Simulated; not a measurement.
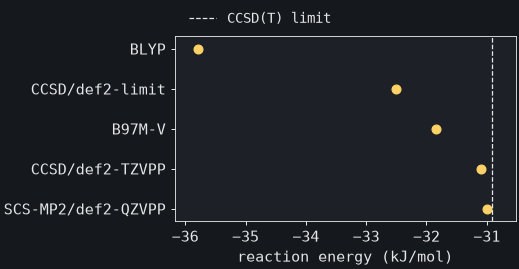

Electronic reaction energy of CH₅Al₂N ([AlH2][N]1[CH2][AlH]1) + C₂H₆O (CCO) → C₂H₇AlO (CC[O][AlH2]) + CH₄AlN ([CH2]1[NH][AlH]1) (SMILES in brackets) at several levels (functionals in def2-TZVPP unless a basis is named), isolated molecules at PBE0-D4 triple-zeta geometries, minima by their frequencies, no zero-point or thermal terms. The line is frozen-core CCSD(T) at the basis limit (MP2 extrapolated from triple and quadruple zeta, plus CCSD(T) less MP2 in a smaller set). No dispersion term is added to BLYP. The distance of CCSD/def2-TZVPP and SCS-MP2/def2-QZVPP to the limit includes basis error.

What do zero-point energy and temperature add?

Answer. Zero-point change −0.3 kJ/mol; at 298.15 K and 1 bar the CCSD(T) limit plus thermal terms gives an enthalpy of reaction of −31.5 and a free energy of −31.9 kJ/mol (harmonic PBE0-D4 modes, ideal gas).

Give the values.

Answer.
| level | kJ/mol | less CCSD(T) limit |
| --- | --- | --- |
| BLYP | −35.8 | −4.9 |
| CCSD/def2-limit | −32.5 | −1.6 |
| B97M-V | −31.8 | −0.9 |
| CCSD/def2-TZVPP | −31.1 | −0.2 |
| SCS-MP2/def2-QZVPP | −31.0 | −0.1 |
| CCSD(T) limit | −30.9 | 0.0 |

Caveats: one conformer of each flexible molecule.
